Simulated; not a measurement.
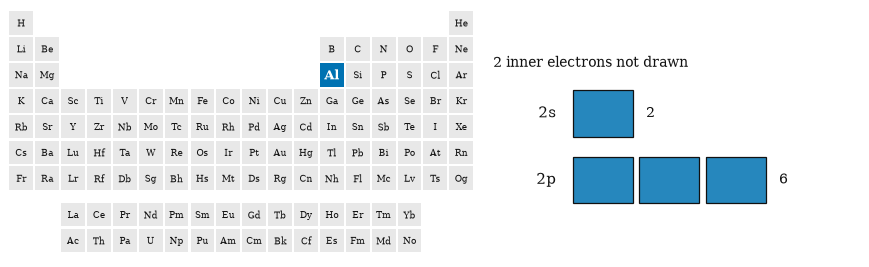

Left, the place of aluminium in the periodic table; right, the outer shells as the input fills them: a box for each of the 2l + 1 orbitals, shaded by the share of the shell that is filled, with the electron count at the right.

**Atomic calculation, with input and output: Al³⁺**

Al³⁺ (Z = 13, 10 electrons) in the configuration [Ne]. Computed at this level: non-relativistic Kohn-Sham, PBE, spin-polarised, spherical densities, point nucleus (the in-house radial solver).

The input:
```
Z 13
configuration [Ne]
relativity non-relativistic
functional pbe,pbe
spin polarised
nucleus point
```

Energies in input and log are in hartree, lengths in bohr.

Log:
```
1s      1   1.0000         -56.71348817
2s      1   1.0000          -5.22384852
2p      1   3.0000          -3.82687105
1s      2   1.0000         -56.71348817
2s      2   1.0000          -5.22384852
2p      2   3.0000          -3.82687105
Etot -240.26429792138234
Ekin 239.91829634018183
Encl -561.0647921500534
Eh 98.55864533128741
Exc -17.67644744279812
err 2.000879001392963e-10
it 14
```

Orbitals:

```
orbital  occupation  energy (eV)  ⟨r⟩ (bohr)  outer maximum (bohr)
  1s up           1      −1543.3      0.1205                0.0787
1s down           1      −1543.3      0.1205                0.0787
  2s up           1     −142.148      0.6248                 0.497
2s down           1     −142.148      0.6248                 0.497
  2p up           3     −104.134      0.5978                 0.428
2p down           3     −104.134      0.5978                 0.428
```

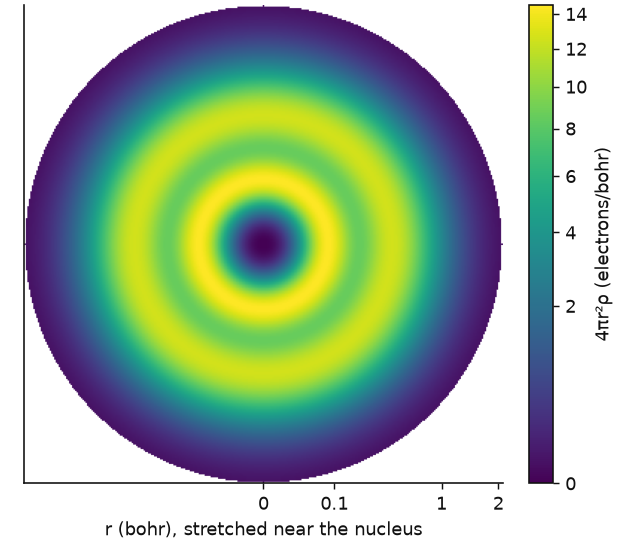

The radial density 4πr²ρ as a disc about the nucleus, with the radius drawn as r to the power 0.4. There are 2 maxima, at r = 0.0812 and 0.450 bohr, parted by a minimum at 0.215 bohr, inside which lie 2.2 electrons.

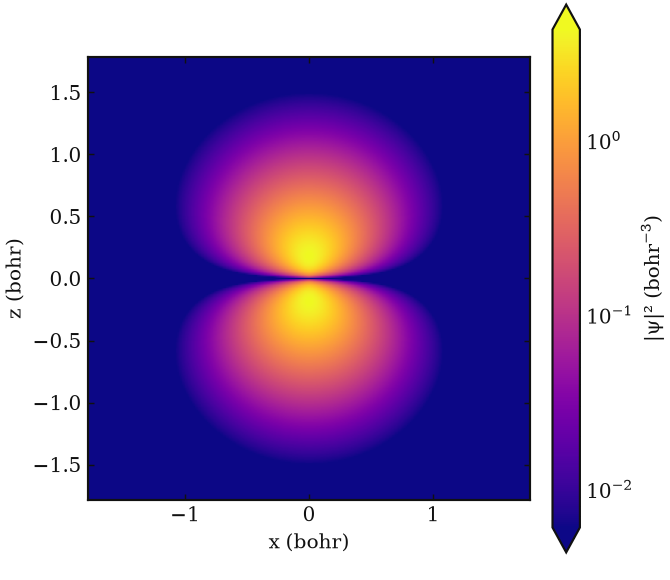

One occupied orbital is shown. In the xz plane through the nucleus, the colour gives |ψ|² on a logarithmic scale. The radial function comes from the spherical calculation and is multiplied by a real spherical harmonic; the overall sign is chosen so that the largest lobe of P(r) is positive. It is 2p(z). It has the nodal plane xy and no radial node. The maximum of P² lies at 0.428 bohr, ⟨r⟩ = 0.598 bohr, 90 % of the charge lies within 1.01 bohr, and the eigenvalue is −104.1 eV, with 6 electrons in the shell.

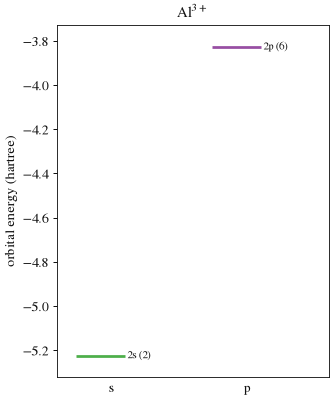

The outer levels are drawn (occupations in brackets). The highest occupied level is 2p at −3.83 hartree. From the top down the occupied levels run 2p (−3.83 hartree), 2s (−5.22 hartree).

Results in brief:

```
                       quantity                      value
                        outcome                  converged
                   total energy        −240.264298 hartree
                 kinetic energy         239.918296 hartree
        electron–nucleus energy        −561.064792 hartree
                 Hartree energy          98.558645 hartree
    exchange–correlation energy         −17.676447 hartree
radius at density 0.001 e/bohr³                  1.98 bohr
                 SCF iterations                         14
                       hardware  1 CPU thread, shared host
```

The run behind this needed 0.11 s (wall time) on one thread (processor not recorded).
